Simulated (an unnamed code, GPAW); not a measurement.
# honeycomb AsSb bilayer, like faces together: dipole along the normal against field, fitted and tested on a withheld row

System: honeycomb AsSb bilayer, like faces together, 2 Sb and 2 As in the cell. Cell as run: a = 3.857, b = 3.857, c = 21.489 Å, angles 90.0, 90.0, 120.0°, 4 atoms.

Method: unnamed-code plane waves; layer without images along its normal, relaxation of atoms and in-plane cell, with D3(BJ) dispersion; induced dipole against applied field (GPAW 26.7.0 and the unnamed code). Settings shared by all rows: cutoff 400 eV. The layer's cell and atoms come from the relaxation; spin-orbit coupling and temperature are left out.

Computed values, one withheld:

```tsv
field (V/Å)	dipole along the normal (e·Å)
-0.2	-0.1274
-0.1	-0.0681
-0.05	?
0	-0.0090
0.05	0.0208
0.1	0.0504
0.2	0.1097
0.3	0.1691
```

**Question.** Fit the rows given and predict the dipole along the normal at field = -0.05 V/Å.

**Law.** In a weak field the induced dipole is proportional to the field, so the points should lie on a straight line whose intercept is the permanent dipole. In symbols, p = c0 + c1 F, with dipole along the normal in e·Å.

**Fit.** Least squares on 7 rows: the means are 0.05 for F and 0.0207857 for the value; the sums about the means are Sxx = 0.175 and Sxy = 0.103765. So c1 = Sxy/Sxx = 0.592943 and c0 = 0.0207857 − c1 × 0.05 = -0.0088614.

```tsv
field (V/Å)	computed	fit	computed − fit
-0.2	-0.1274	-0.12745	0.00005
-0.1	-0.0681	-0.06816	0.00006
0	-0.0090	-0.00886	-0.00014
0.05	0.0208	0.02079	0.00001
0.1	0.0504	0.05043	-0.00003
0.2	0.1097	0.10973	-0.00003
0.3	0.1691	0.16902	0.00008
```

The slope, 0.593 e Å²/V, is the response of the cell; times 14.40 eV Å it is a polarisability volume α of 8.54 Å³. Over the cell's area of 12.88 Å², 4πα/A = 8.33 Å, which in a slab model is d (1 − 1/ε).

**Prediction.** At field = -0.05 V/Å the law predicts -0.03851 e·Å. The computed value is -0.0385 e·Å, within one unit of its last digit of the prediction. The row lies between fitted rows, so this is an interpolation. The miss is of the size of the rounding of the printed values.

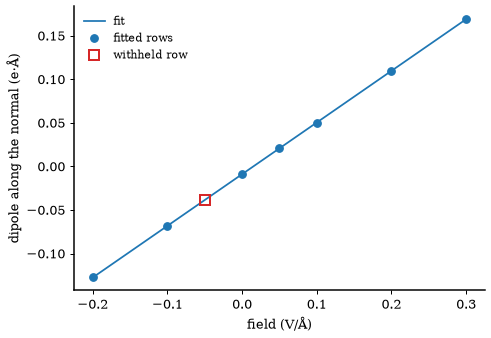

The rows, the fitted law and the withheld row.

Measured cost of this study's runs, whether or not they are used above (GPAW, whole script, PBE, SbAs, 4 atoms, k-mesh 9×9, cutoff 400 eV): 8 runs, 45 s to 2.4 min each, on 1 thread of Arm Neoverse V1, shared host.

[Logs are printed without paths, hosts, clocks, repeated set-up lines and the standing remarks that a program may print on its own settings, such as how far it seeks lower states.]

[Hosts, paths, dates, database ids (printed as entryN), source tags and the programs' standing remarks are cut or masked in the printed files.]
